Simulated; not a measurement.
**Molecular dynamics, with input and output: CH7Ga (part 1 of 4)**

- system: CH7Ga
- method: RHF/def2-SVP

It belongs to a series of runs on one base structure; here: dynamics from the highest image of the converged band. Figures and captions count atoms from 1; the log counts them from 0 in places.

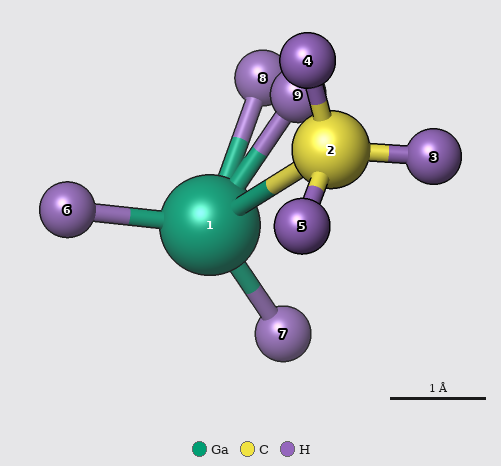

The starting structure (ball-and-stick view, seen at a tilt; atoms are numbered from 1 in the order of the input). Sticks mark near contacts.

**Input file**
```yaml
crystal:
  periodic: [false, false, false]
  atoms:
    - { symbol: Ga, position_ang: [-0.048994, -0.274322, 0.032854] }
    - { symbol: C, position_ang: [-0.022545, -0.065273, 2.252348] }
    - { symbol: H, position_ang: [-0.979948, -0.171975, 2.764519] }
    - { symbol: H, position_ang: [0.769566, -0.516788, 2.853075] }
    - { symbol: H, position_ang: [0.201534, 1.001967, 2.186045] }
    - { symbol: H, position_ang: [1.392952, -0.060558, -0.516345] }
    - { symbol: H, position_ang: [-1.442589, 0.177605, -0.494601] }
    - { symbol: H, position_ang: [-0.182103, -1.962602, 0.569723] }
    - { symbol: H, position_ang: [-0.118173, -1.287154, 1.376884] }
basis:
  gaussian: { orbitals: def2-SVP }
hamiltonian:
  xc: hf
md:
  timestep: 0.5
  n_steps: 200
  ensemble: nve
  temperature: 100.0
  initial_velocities: maxwell_boltzmann
  seed: 9143
```

Hardware: 1 thread of Arm Neoverse N1, 24 GiB of memory available, shared host.

Run as:
```bash
dft run input.yaml --threads 1 --pin off --max-ram 2048MiB --backend cpu --events-out ev --progress --plain --runs-dir out
```

**Log**
```
Engine: dft, aarch64-unknown-linux-gnu
Functional definition: HF
  exchange = exact_x
  correlation = 0
892 factors; integrals over basis functions are off by at most 3.2e-4 eV
mean field evaluation 1: about -53462.9519 eV, gradient 2.3e1 eV
mean field evaluation 2: about -53462.9789 eV, gradient 2.3e1 eV
mean field evaluation 4: about -53464.5913 eV, gradient 2.4e0 eV
mean field evaluation 8: about -53464.6133 eV, gradient 1.5e-4 eV
mean field -53464.61334340 eV, -1964.7883007533 hartree, gradient 2.2e-5 eV, S^2 0.000000; 0 other end points of the search recorded, 0 dependent functions left out
the calculation of the forces begins
reference -53464.61334340 eV, -1964.7883007533 hartree; 22, 22 occupied and 59, 59 virtual orbitals, 892 factors
md step     0: t =     0.00 fs  T =   100.0 K  F+E_penalty+E_count = -53464.61334340 eV  E_kin = 0.090482 eV  conserved = -53464.52286140 eV  (31 SCF iters)
these checks for a lower state are left out or cut short: starts, cluster_reference, orbital_swaps, neighbouring_geometries, increment
892 factors; integrals over basis functions are off by at most 3.3e-4 eV
mean field evaluation 16: about -53464.6117 eV, gradient 1.6e-5 eV
mean field -53464.61165989 eV, -1964.7882388857 hartree, gradient 1.7e-5 eV, S^2 0.000000; 0 other end points of the search recorded, 0 dependent functions left out
the calculation of the forces begins
reference -53464.61165989 eV, -1964.7882388857 hartree; 22, 22 occupied and 59, 59 virtual orbitals, 892 factors
md step     1: t =     0.50 fs  T =    98.2 K  F+E_penalty+E_count = -53464.61165989 eV  E_kin = 0.088809 eV  conserved = -53464.52285129 eV  (25 SCF iters)
[... from here on the SCF iterations and repeated set-up lines of each step are left out, up to the last step ...]
md step     2: t =     1.00 fs  T =    92.5 K  F+E_penalty+E_count = -53464.60653946 eV  E_kin = 0.083733 eV  conserved = -53464.52280612 eV  (25 SCF iters)
md step     3: t =     1.50 fs  T =    84.0 K  F+E_penalty+E_count = -53464.59871845 eV  E_kin = 0.075984 eV  conserved = -53464.52273442 eV  (25 SCF iters)
md step     4: t =     2.00 fs  T =    73.7 K  F+E_penalty+E_count = -53464.58934996 eV  E_kin = 0.066701 eV  conserved = -53464.52264912 eV  (25 SCF iters)
md step     5: t =     2.50 fs  T =    63.3 K  F+E_penalty+E_count = -53464.57980240 eV  E_kin = 0.057239 eV  conserved = -53464.52256383 eV  (25 SCF iters)
md step     6: t =     3.00 fs  T =    54.1 K  F+E_penalty+E_count = -53464.57144129 eV  E_kin = 0.048950 eV  conserved = -53464.52249085 eV  (25 SCF iters)
md step     7: t =     3.50 fs  T =    47.5 K  F+E_penalty+E_count = -53464.56543647 eV  E_kin = 0.042998 eV  conserved = -53464.52243872 eV  (25 SCF iters)
md step     8: t =     4.00 fs  T =    44.5 K  F+E_penalty+E_count = -53464.56263115 eV  E_kin = 0.040221 eV  conserved = -53464.52240995 eV  (25 SCF iters)
md step     9: t =     4.50 fs  T =    45.4 K  F+E_penalty+E_count = -53464.56349751 eV  E_kin = 0.041096 eV  conserved = -53464.52240191 eV  (24 SCF iters)
md step    10: t =     5.00 fs  T =    50.6 K  F+E_penalty+E_count = -53464.56817915 eV  E_kin = 0.045771 eV  conserved = -53464.52240781 eV  (25 SCF iters)
md step    11: t =     5.50 fs  T =    59.9 K  F+E_penalty+E_count = -53464.57660424 eV  E_kin = 0.054186 eV  conserved = -53464.52241775 eV  (25 SCF iters)
md step    12: t =     6.00 fs  T =    73.2 K  F+E_penalty+E_count = -53464.58863871 eV  E_kin = 0.066216 eV  conserved = -53464.52242225 eV  (24 SCF iters)
md step    13: t =     6.50 fs  T =    90.4 K  F+E_penalty+E_count = -53464.60423496 eV  E_kin = 0.081820 eV  conserved = -53464.52241454 eV  (26 SCF iters)
md step    14: t =     7.00 fs  T =   111.8 K  F+E_penalty+E_count = -53464.62354048 eV  E_kin = 0.101149 eV  conserved = -53464.52239180 eV  (26 SCF iters)
md step    15: t =     7.50 fs  T =   137.7 K  F+E_penalty+E_count = -53464.64694694 eV  E_kin = 0.124592 eV  conserved = -53464.52235536 eV  (32 SCF iters)
md step    16: t =     8.00 fs  T =   168.8 K  F+E_penalty+E_count = -53464.67507863 eV  E_kin = 0.152769 eV  conserved = -53464.52231011 eV  (32 SCF iters)
md step    17: t =     8.50 fs  T =   206.1 K  F+E_penalty+E_count = -53464.70872801 eV  E_kin = 0.186463 eV  conserved = -53464.52226533 eV  (32 SCF iters)
md step    18: t =     9.00 fs  T =   250.3 K  F+E_penalty+E_count = -53464.74873113 eV  E_kin = 0.226496 eV  conserved = -53464.52223559 eV  (30 SCF iters)
md step    19: t =     9.50 fs  T =   302.3 K  F+E_penalty+E_count = -53464.79576030 eV  E_kin = 0.273516 eV  conserved = -53464.52224403 eV  (30 SCF iters)
md step    20: t =    10.00 fs  T =   362.2 K  F+E_penalty+E_count = -53464.85000675 eV  E_kin = 0.327689 eV  conserved = -53464.52231821 eV  (30 SCF iters)
md step    21: t =    10.50 fs  T =   429.2 K  F+E_penalty+E_count = -53464.91081132 eV  E_kin = 0.388336 eV  conserved = -53464.52247519 eV  (30 SCF iters)
md step    22: t =    11.00 fs  T =   501.5 K  F+E_penalty+E_count = -53464.97647041 eV  E_kin = 0.453777 eV  conserved = -53464.52269326 eV  (32 SCF iters)
md step    23: t =    11.50 fs  T =   576.6 K  F+E_penalty+E_count = -53465.04463167 eV  E_kin = 0.521749 eV  conserved = -53464.52288226 eV  (30 SCF iters)
md step    24: t =    12.00 fs  T =   652.9 K  F+E_penalty+E_count = -53465.11362681 eV  E_kin = 0.590721 eV  conserved = -53464.52290610 eV  (29 SCF iters)
md step    25: t =    12.50 fs  T =   731.2 K  F+E_penalty+E_count = -53465.18431324 eV  E_kin = 0.661614 eV  conserved = -53464.52269947 eV  (29 SCF iters)
md step    26: t =    13.00 fs  T =   815.9 K  F+E_penalty+E_count = -53465.26068145 eV  E_kin = 0.738262 eV  conserved = -53464.52241993 eV  (29 SCF iters)
md step    27: t =    13.50 fs  T =   911.6 K  F+E_penalty+E_count = -53465.34726033 eV  E_kin = 0.824864 eV  conserved = -53464.52239681 eV  (29 SCF iters)
md step    28: t =    14.00 fs  T =  1018.4 K  F+E_penalty+E_count = -53465.44431297 eV  E_kin = 0.921513 eV  conserved = -53464.52279975 eV  (29 SCF iters)
md step    29: t =    14.50 fs  T =  1129.7 K  F+E_penalty+E_count = -53465.54554922 eV  E_kin = 1.022145 eV  conserved = -53464.52340418 eV  (28 SCF iters)
md step    30: t =    15.00 fs  T =  1235.3 K  F+E_penalty+E_count = -53465.64149226 eV  E_kin = 1.117681 eV  conserved = -53464.52381151 eV  (28 SCF iters)
md step    31: t =    15.50 fs  T =  1328.0 K  F+E_penalty+E_count = -53465.72543525 eV  E_kin = 1.201616 eV  conserved = -53464.52381946 eV  (28 SCF iters)
md step    32: t =    16.00 fs  T =  1407.1 K  F+E_penalty+E_count = -53465.79668498 eV  E_kin = 1.273172 eV  conserved = -53464.52351318 eV  (28 SCF iters)
md step    33: t =    16.50 fs  T =  1476.9 K  F+E_penalty+E_count = -53465.85948915 eV  E_kin = 1.336370 eV  conserved = -53464.52311925 eV  (30 SCF iters)
md step    34: t =    17.00 fs  T =  1543.7 K  F+E_penalty+E_count = -53465.91962891 eV  E_kin = 1.396778 eV  conserved = -53464.52285057 eV  (29 SCF iters)
md step    35: t =    17.50 fs  T =  1611.6 K  F+E_penalty+E_count = -53465.98105463 eV  E_kin = 1.458220 eV  conserved = -53464.52283468 eV  (29 SCF iters)
md step    36: t =    18.00 fs  T =  1680.7 K  F+E_penalty+E_count = -53466.04382620 eV  E_kin = 1.520737 eV  conserved = -53464.52308886 eV  (29 SCF iters)
md step    37: t =    18.50 fs  T =  1746.6 K  F+E_penalty+E_count = -53466.10386649 eV  E_kin = 1.580367 eV  conserved = -53464.52349993 eV  (30 SCF iters)
md step    38: t =    19.00 fs  T =  1802.6 K  F+E_penalty+E_count = -53466.15483052 eV  E_kin = 1.631007 eV  conserved = -53464.52382306 eV  (29 SCF iters)
md step    39: t =    19.50 fs  T =  1843.6 K  F+E_penalty+E_count = -53466.19194626 eV  E_kin = 1.668169 eV  conserved = -53464.52377740 eV  (29 SCF iters)
md step    40: t =    20.00 fs  T =  1870.9 K  F+E_penalty+E_count = -53466.21614987 eV  E_kin = 1.692859 eV  conserved = -53464.52329109 eV  (29 SCF iters)
md step    41: t =    20.50 fs  T =  1892.2 K  F+E_penalty+E_count = -53466.23482486 eV  E_kin = 1.712110 eV  conserved = -53464.52271511 eV  (30 SCF iters)
md step    42: t =    21.00 fs  T =  1916.2 K  F+E_penalty+E_count = -53466.25643171 eV  E_kin = 1.733843 eV  conserved = -53464.52258882 eV  (30 SCF iters)
md step    43: t =    21.50 fs  T =  1944.8 K  F+E_penalty+E_count = -53466.28276459 eV  E_kin = 1.759733 eV  conserved = -53464.52303197 eV  (30 SCF iters)
md step    44: t =    22.00 fs  T =  1971.3 K  F+E_penalty+E_count = -53466.30728886 eV  E_kin = 1.783697 eV  conserved = -53464.52359151 eV  (31 SCF iters)
md step    45: t =    22.50 fs  T =  1986.9 K  F+E_penalty+E_count = -53466.32160365 eV  E_kin = 1.797819 eV  conserved = -53464.52378460 eV  (30 SCF iters)
md step    46: t =    23.00 fs  T =  1988.3 K  F+E_penalty+E_count = -53466.32260315 eV  E_kin = 1.799071 eV  conserved = -53464.52353194 eV  (31 SCF iters)
md step    47: t =    23.50 fs  T =  1979.3 K  F+E_penalty+E_count = -53466.31397285 eV  E_kin = 1.790906 eV  conserved = -53464.52306689 eV  (32 SCF iters)
md step    48: t =    24.00 fs  T =  1967.4 K  F+E_penalty+E_count = -53466.30283970 eV  E_kin = 1.780170 eV  conserved = -53464.52266923 eV  (30 SCF iters)
md step    49: t =    24.50 fs  T =  1959.4 K  F+E_penalty+E_count = -53466.29541822 eV  E_kin = 1.772901 eV  conserved = -53464.52251702 eV  (30 SCF iters)
md step    50: t =    25.00 fs  T =  1957.8 K  F+E_penalty+E_count = -53466.29409114 eV  E_kin = 1.771430 eV  conserved = -53464.52266112 eV  (31 SCF iters)
md step    51: t =    25.50 fs  T =  1960.1 K  F+E_penalty+E_count = -53466.29654416 eV  E_kin = 1.773514 eV  conserved = -53464.52303015 eV  (30 SCF iters)
md step    52: t =    26.00 fs  T =  1960.1 K  F+E_penalty+E_count = -53466.29696055 eV  E_kin = 1.773531 eV  conserved = -53464.52342932 eV  (23 SCF iters)
md step    53: t =    26.50 fs  T =  1951.4 K  F+E_penalty+E_count = -53466.28920205 eV  E_kin = 1.765626 eV  conserved = -53464.52357641 eV  (23 SCF iters)
md step    54: t =    27.00 fs  T =  1931.8 K  F+E_penalty+E_count = -53466.27117666 eV  E_kin = 1.747917 eV  conserved = -53464.52326011 eV  (22 SCF iters)
md step    55: t =    27.50 fs  T =  1906.6 K  F+E_penalty+E_count = -53466.24775137 eV  E_kin = 1.725130 eV  conserved = -53464.52262147 eV  (23 SCF iters)
md step    56: t =    28.00 fs  T =  1885.7 K  F+E_penalty+E_count = -53466.22839773 eV  E_kin = 1.706217 eV  conserved = -53464.52218102 eV  (23 SCF iters)
md step    57: t =    28.50 fs  T =  1875.7 K  F+E_penalty+E_count = -53466.21954825 eV  E_kin = 1.697192 eV  conserved = -53464.52235580 eV  (23 SCF iters)
md step    58: t =    29.00 fs  T =  1874.1 K  F+E_penalty+E_count = -53466.21868625 eV  E_kin = 1.695728 eV  conserved = -53464.52295833 eV  (23 SCF iters)
md step    59: t =    29.50 fs  T =  1871.7 K  F+E_penalty+E_count = -53466.21698678 eV  E_kin = 1.693555 eV  conserved = -53464.52343163 eV  (22 SCF iters)
md step    60: t =    30.00 fs  T =  1861.0 K  F+E_penalty+E_count = -53466.20734138 eV  E_kin = 1.683890 eV  conserved = -53464.52345151 eV  (22 SCF iters)
md step    61: t =    30.50 fs  T =  1841.5 K  F+E_penalty+E_count = -53466.18934551 eV  E_kin = 1.666237 eV  conserved = -53464.52310822 eV  (22 SCF iters)
md step    62: t =    31.00 fs  T =  1818.7 K  F+E_penalty+E_count = -53466.16824458 eV  E_kin = 1.645567 eV  conserved = -53464.52267808 eV  (23 SCF iters)
md step    63: t =    31.50 fs  T =  1799.7 K  F+E_penalty+E_count = -53466.15078360 eV  E_kin = 1.628387 eV  conserved = -53464.52239699 eV  (23 SCF iters)
md step    64: t =    32.00 fs  T =  1789.3 K  F+E_penalty+E_count = -53466.14139473 eV  E_kin = 1.619000 eV  conserved = -53464.52239455 eV  (23 SCF iters)
md step    65: t =    32.50 fs  T =  1787.6 K  F+E_penalty+E_count = -53466.14013156 eV  E_kin = 1.617462 eV  conserved = -53464.52266990 eV  (23 SCF iters)
md step    66: t =    33.00 fs  T =  1789.9 K  F+E_penalty+E_count = -53466.14265297 eV  E_kin = 1.619552 eV  conserved = -53464.52310056 eV  (23 SCF iters)
md step    67: t =    33.50 fs  T =  1789.1 K  F+E_penalty+E_count = -53466.14225062 eV  E_kin = 1.618807 eV  conserved = -53464.52344388 eV  (22 SCF iters)
md step    68: t =    34.00 fs  T =  1779.7 K  F+E_penalty+E_count = -53466.13371792 eV  E_kin = 1.610297 eV  conserved = -53464.52342118 eV  (22 SCF iters)
md step    69: t =    34.50 fs  T =  1762.3 K  F+E_penalty+E_count = -53466.11751175 eV  E_kin = 1.594560 eV  conserved = -53464.52295202 eV  (25 SCF iters)
md step    70: t =    35.00 fs  T =  1744.3 K  F+E_penalty+E_count = -53466.10066478 eV  E_kin = 1.578291 eV  conserved = -53464.52237394 eV  (22 SCF iters)
md step    71: t =    35.50 fs  T =  1734.5 K  F+E_penalty+E_count = -53466.09163048 eV  E_kin = 1.569397 eV  conserved = -53464.52223341 eV  (23 SCF iters)
md step    72: t =    36.00 fs  T =  1734.9 K  F+E_penalty+E_count = -53466.09244346 eV  E_kin = 1.569764 eV  conserved = -53464.52267944 eV  (22 SCF iters)
md step    73: t =    36.50 fs  T =  1738.9 K  F+E_penalty+E_count = -53466.09663028 eV  E_kin = 1.573357 eV  conserved = -53464.52327372 eV  (23 SCF iters)
md step    74: t =    37.00 fs  T =  1737.3 K  F+E_penalty+E_count = -53466.09541890 eV  E_kin = 1.571901 eV  conserved = -53464.52351758 eV  (22 SCF iters)
md step    75: t =    37.50 fs  T =  1726.1 K  F+E_penalty+E_count = -53466.08507674 eV  E_kin = 1.561767 eV  conserved = -53464.52330934 eV  (22 SCF iters)
md step    76: t =    38.00 fs  T =  1708.4 K  F+E_penalty+E_count = -53466.06871000 eV  E_kin = 1.545834 eV  conserved = -53464.52287584 eV  (22 SCF iters)
md step    77: t =    38.50 fs  T =  1691.5 K  F+E_penalty+E_count = -53466.05303174 eV  E_kin = 1.530531 eV  conserved = -53464.52250098 eV  (22 SCF iters)
md step    78: t =    39.00 fs  T =  1681.6 K  F+E_penalty+E_count = -53466.04395734 eV  E_kin = 1.521587 eV  conserved = -53464.52237011 eV  (22 SCF iters)
md step    79: t =    39.50 fs  T =  1681.1 K  F+E_penalty+E_count = -53466.04358888 eV  E_kin = 1.521052 eV  conserved = -53464.52253713 eV  (23 SCF iters)
md step    80: t =    40.00 fs  T =  1686.9 K  F+E_penalty+E_count = -53466.04929484 eV  E_kin = 1.526363 eV  conserved = -53464.52293205 eV  (23 SCF iters)
md step    81: t =    40.50 fs  T =  1692.6 K  F+E_penalty+E_count = -53466.05488254 eV  E_kin = 1.531524 eV  conserved = -53464.52335890 eV  (23 SCF iters)
md step    82: t =    41.00 fs  T =  1691.2 K  F+E_penalty+E_count = -53466.05378325 eV  E_kin = 1.530252 eV  conserved = -53464.52353156 eV  (23 SCF iters)
md step    83: t =    41.50 fs  T =  1680.2 K  F+E_penalty+E_count = -53466.04348040 eV  E_kin = 1.520246 eV  conserved = -53464.52323402 eV  (22 SCF iters)
md step    84: t =    42.00 fs  T =  1664.4 K  F+E_penalty+E_count = -53466.02857356 eV  E_kin = 1.505985 eV  conserved = -53464.52258815 eV  (29 SCF iters)
md step    85: t =    42.50 fs  T =  1654.0 K  F+E_penalty+E_count = -53466.01867070 eV  E_kin = 1.496559 eV  conserved = -53464.52211138 eV  (30 SCF iters)
md step    86: t =    43.00 fs  T =  1656.2 K  F+E_penalty+E_count = -53466.02078058 eV  E_kin = 1.498539 eV  conserved = -53464.52224131 eV  (30 SCF iters)
md step    87: t =    43.50 fs  T =  1669.1 K  F+E_penalty+E_count = -53466.03308349 eV  E_kin = 1.510265 eV  conserved = -53464.52281858 eV  (30 SCF iters)
md step    88: t =    44.00 fs  T =  1684.2 K  F+E_penalty+E_count = -53466.04717063 eV  E_kin = 1.523881 eV  conserved = -53464.52328992 eV  (29 SCF iters)
md step    89: t =    44.50 fs  T =  1693.9 K  F+E_penalty+E_count = -53466.05598931 eV  E_kin = 1.532670 eV  conserved = -53464.52331937 eV  (30 SCF iters)
md step    90: t =    45.00 fs  T =  1697.6 K  F+E_penalty+E_count = -53466.05899277 eV  E_kin = 1.536006 eV  conserved = -53464.52298709 eV  (32 SCF iters)
md step    91: t =    45.50 fs  T =  1700.5 K  F+E_penalty+E_count = -53466.06122363 eV  E_kin = 1.538654 eV  conserved = -53464.52256935 eV  (30 SCF iters)
md step    92: t =    46.00 fs  T =  1709.6 K  F+E_penalty+E_count = -53466.06918472 eV  E_kin = 1.546877 eV  conserved = -53464.52230766 eV  (30 SCF iters)
md step    93: t =    46.50 fs  T =  1729.3 K  F+E_penalty+E_count = -53466.08699447 eV  E_kin = 1.564670 eV  conserved = -53464.52232485 eV  (29 SCF iters)
md step    94: t =    47.00 fs  T =  1759.2 K  F+E_penalty+E_count = -53466.11434183 eV  E_kin = 1.591720 eV  conserved = -53464.52262224 eV  (30 SCF iters)
md step    95: t =    47.50 fs  T =  1794.2 K  F+E_penalty+E_count = -53466.14646704 eV  E_kin = 1.623389 eV  conserved = -53464.52307766 eV  (30 SCF iters)
md step    96: t =    48.00 fs  T =  1826.6 K  F+E_penalty+E_count = -53466.17618844 eV  E_kin = 1.652738 eV  conserved = -53464.52345046 eV  (30 SCF iters)
md step    97: t =    48.50 fs  T =  1850.4 K  F+E_penalty+E_count = -53466.19775910 eV  E_kin = 1.674299 eV  conserved = -53464.52345981 eV  (30 SCF iters)
md step    98: t =    49.00 fs  T =  1865.6 K  F+E_penalty+E_count = -53466.21106590 eV  E_kin = 1.688048 eV  conserved = -53464.52301803 eV  (30 SCF iters)
md step    99: t =    49.50 fs  T =  1879.0 K  F+E_penalty+E_count = -53466.22265311 eV  E_kin = 1.700198 eV  conserved = -53464.52245466 eV  (30 SCF iters)
md step   100: t =    50.00 fs  T =  1899.1 K  F+E_penalty+E_count = -53466.24067320 eV  E_kin = 1.718354 eV  conserved = -53464.52231882 eV  (22 SCF iters)
md step   101: t =    50.50 fs  T =  1927.7 K  F+E_penalty+E_count = -53466.26700352 eV  E_kin = 1.744233 eV  conserved = -53464.52277013 eV  (23 SCF iters)
md step   102: t =    51.00 fs  T =  1958.0 K  F+E_penalty+E_count = -53466.29501056 eV  E_kin = 1.771638 eV  conserved = -53464.52337295 eV  (23 SCF iters)
md step   103: t =    51.50 fs  T =  1980.6 K  F+E_penalty+E_count = -53466.31572600 eV  E_kin = 1.792106 eV  conserved = -53464.52361991 eV  (23 SCF iters)
md step   104: t =    52.00 fs  T =  1991.5 K  F+E_penalty+E_count = -53466.32530830 eV  E_kin = 1.801906 eV  conserved = -53464.52340265 eV  (23 SCF iters)
md step   105: t =    52.50 fs  T =  1993.8 K  F+E_penalty+E_count = -53466.32694658 eV  E_kin = 1.803997 eV  conserved = -53464.52294944 eV  (23 SCF iters)
md step   106: t =    53.00 fs  T =  1994.9 K  F+E_penalty+E_count = -53466.32760726 eV  E_kin = 1.805054 eV  conserved = -53464.52255286 eV  (23 SCF iters)
```

The run behind this (9 atoms in its input) took 6.6 min (wall time) on one thread of Arm Neoverse N1. The machine was shared with other jobs. The program was a development build.
